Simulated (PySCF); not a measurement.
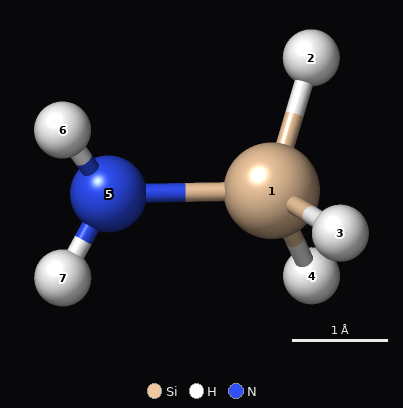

Fig. 1: The input geometry (ball-and-stick view, seen at a tilt; atoms are numbered from 1 in the order of the input). Bond lengths as drawn: H–N 1.01 Å, H–Si 1.49 Å and N–Si 1.72 Å.

## Frequency calculation of SiNH₅

The run: frequency calculation of SiNH₅. Method and program: RKS PBE0-D4/def2-TZVP, density fitting (PySCF 2.14.0).

The geometry comes from this level: PBE0-D4/def2-TZVP.

Input
```python
import json, numpy as np
from pyscf import gto, scf, dft, mp, cc
EV, BOHR = 27.211386245988, 0.529177210903
mol = gto.M(atom="""
Si -1.037337 -0.273338 -0.265593
H -0.657510 -1.183155 -1.377123
H -2.249820 -0.852504 0.387844
H -1.415778 1.063057 -0.793190
N 0.339171 -0.071652 0.746011
H 0.849280 -0.881568 1.059890
H 0.334741 0.642622 1.456275
""", basis="def2-tzvp", charge=0, spin=0, max_memory=7225, verbose=0)
def mean_field(mol, dm=None):
    mf = dft.RKS(mol, xc="pbe0").density_fit()
    mf.conv_tol = 1e-9; mf.grids.level = 4
    mf.kernel(dm0=dm)
    if not mf.converged: mf = mf.newton().run(mf.mo_coeff, mf.mo_occ)
    assert mf.converged
    return mf
def d4(mol):
    from pyscf.dispersion.dftd4 import DFTD4Dispersion
    real = gto.M(atom=[(mol.atom_pure_symbol(i), mol.atom_coord(i)) for i in range(7)], unit='B', charge=mol.charge, spin=None, basis='def2-svp', verbose=0)
    r = DFTD4Dispersion(real, xc="pbe0", atm=True).get_dispersion(grad=True); return r["energy"], r["gradient"]
def energy_and_gradient(mol, dm=None):
    mf = mean_field(mol, dm); e, g = d4(mol)
    return mf, (mf.e_tot + e) * EV, (mf.nuc_grad_method().kernel()[:7] + g) * EV / BOHR
out = {}
from pyscf.hessian import thermo
mf = mean_field(mol); n = mol.natm; h = mf.Hessian().kernel(); x0 = mol.atom_coords()
for i in range(n):
    for a in range(3):
        g = []
        for s in (1, -1):
            x = x0.copy(); x[i, a] += s * 0.005; g.append(d4(mol.set_geom_(x, unit='B', inplace=False))[1])
        h[i, :, a, :] += (g[0] - g[1]) / 0.01
for i in range(n): h[i, i] -= h[i].sum(0)  # translational sum rule: the analytic Hessian lacks the grid's response
w = thermo.harmonic_analysis(mol, h, imaginary_freq=False)['freq_wavenumber']; r = w[w > 0] * 1.239842e-4; T = [298.15, 498.15, 698.15, 898.15]
print("Vibrations: " + " ".join(f"{a:.2f}" for a in w) + f" cm⁻¹, zero-point energy {r.sum() / 2:.6f} eV")
A = [r.sum() / 2 + 8.617333e-5 * t * np.log(1 - np.exp(-r / 8.617333e-5 / t)).sum() for t in T]
out.update(energy=(mf.e_tot + d4(mol)[0]) * EV, converged=True, hessian=(h.transpose(0, 2, 1, 3).reshape(3 * n, -1) * EV / BOHR**2).round(5).tolist(), temperatures=T, free_energy=A)
out['s2'] = mf.spin_square()[0]; out['nelec'] = mol.nelec
print(f"Total energy {out['energy']:.6f} eV, <S^2> {out['s2']:.4f}")
json.dump(out, open("out.json", "w"), default=float)
```

Hardware: 4 threads of Arm Neoverse V2, 23 GiB of memory available, shared host.

Launched with:
```bash
OMP_NUM_THREADS=4 python run.py
```

Output
```
Vibrations: 175.05 389.95 625.07 701.40 851.93 916.32 923.63 977.62 983.90 1585.33 2174.52 2226.73 2230.84 3603.00 3694.82 cm⁻¹, zero-point energy 1.367553 eV
Total energy -9445.326081 eV, <S^2> 0.0000
```

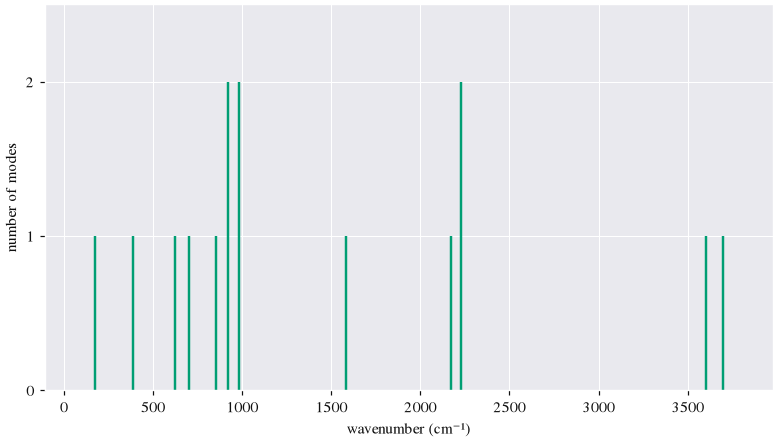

Fig. 2: Harmonic vibrational wavenumbers from the force constants; neighbouring modes closer than 16 cm⁻¹ are counted in one stick. 15 modes from 175 to 3695 cm⁻¹, none imaginary.

Summary

```json
{"quantity": "outcome", "value": "converged"}
{"quantity": "total energy", "value": "−9445.3261 eV"}
{"quantity": "wall time", "value": "51 s (CPU time 2.9 min)"}
{"quantity": "peak memory", "value": "1.3 GiB"}
```
